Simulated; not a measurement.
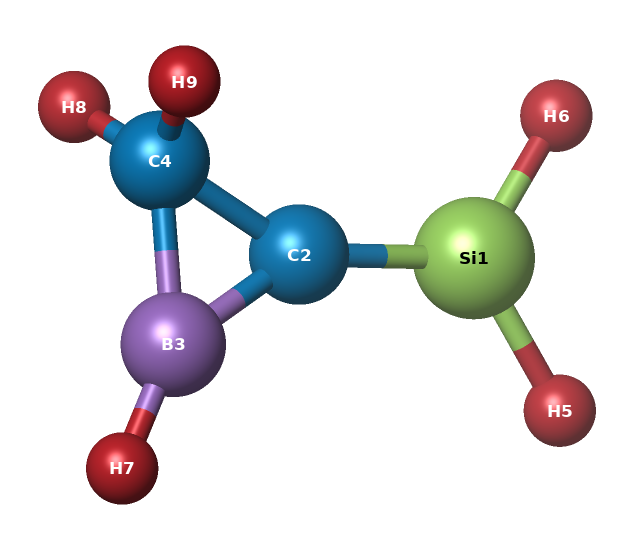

The computed structure is the end point of a PBE0-D4/def2-TZVP optimisation. No frequency run is at hand to confirm it as a minimum.

What are the angles C2–Si1–H5, C2–Si1–H6, Si1–C2–B3, Si1–C2–C4, B3–C2–C4, C2–B3–C4, C2–B3–H7, C4–B3–H7, C2–C4–B3, C2–C4–H8, B3–C4–H8?

| angle | degrees |
| --- | --- |
| C2–Si1–H5 | 121.2 |
| C2–Si1–H6 | 125.5 |
| Si1–C2–B3 | 148.3 |
| Si1–C2–C4 | 149.8 |
| B3–C2–C4 | 61.9 |
| C2–B3–C4 | 60.2 |
| C2–B3–H7 | 149.3 |
| C4–B3–H7 | 150.5 |
| C2–C4–B3 | 57.9 |
| C2–C4–H8 | 117.7 |
| B3–C4–H8 | 121.0 |

Cost: the PBE0-D4/def2-TZVP run behind this (9 atoms in its input) took 22 s on 2 threads of Arm Neoverse V1. The host was shared, so the time is rough. The program was a development build.
